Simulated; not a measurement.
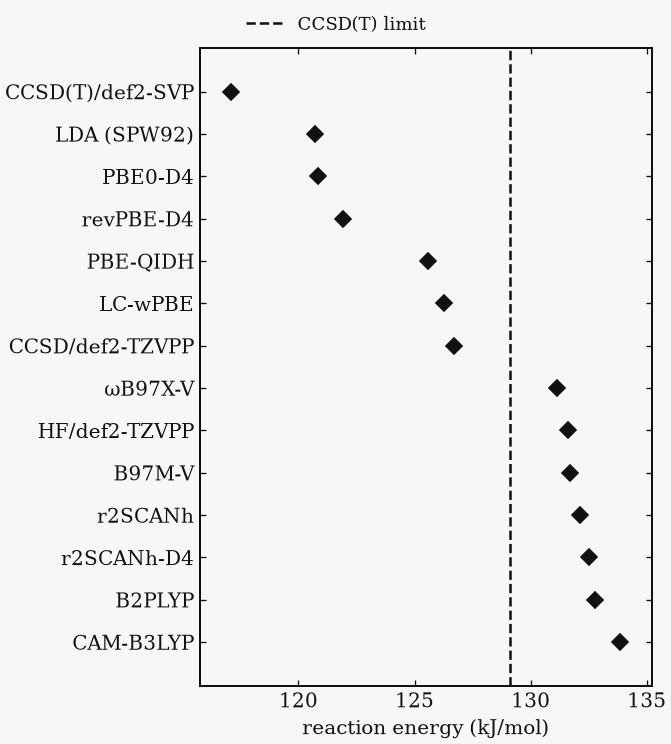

Electronic reaction energy of CH₆BFOSi (B[SiH](F)OC) + H₂ ([H][H]) → CH₇BOSi (B[SiH2]OC) + HF (F) (SMILES in brackets) at several levels (functionals in def2-TZVPP unless a basis is named), isolated molecules at PBE0-D4 triple-zeta geometries, minima by their frequencies, no zero-point or thermal terms. The line is frozen-core CCSD(T) at the basis limit (MP2 extrapolated from triple and quadruple zeta, plus CCSD(T) less MP2 in a smaller set). PBE-QIDH and B2PLYP hold a correlation term that converges slowly with the basis, so part of the distance to the limit is basis error. No dispersion term is added to PBE-QIDH, LC-wPBE, r2SCANh, B2PLYP and CAM-B3LYP. The distance of CCSD(T)/def2-SVP and CCSD/def2-TZVPP to the limit includes basis error.

**Which level comes closest to the line (CCSD(T) limit), and which misses most?**

Closest ωB97X-V (131.1 kJ/mol), against 129.1 kJ/mol; farthest CCSD(T)/def2-SVP (117.1 kJ/mol).

**Give the values.**

```csv
level,kJ/mol,less CCSD(T) limit
CCSD(T)/def2-SVP,117.1,−12.0
LDA (SPW92),120.7,−8.4
PBE0-D4,120.8,−8.3
revPBE-D4,121.9,−7.2
PBE-QIDH,125.6,−3.5
LC-wPBE,126.3,−2.8
CCSD/def2-TZVPP,126.7,−2.4
ωB97X-V,131.1,2.0
HF/def2-TZVPP,131.6,2.5
B97M-V,131.7,2.6
r2SCANh,132.1,3.0
r2SCANh-D4,132.5,3.4
B2PLYP,132.8,3.6
CAM-B3LYP,133.9,4.8
CCSD(T) limit,129.1,0.0
```

Note: one conformer of each flexible molecule.
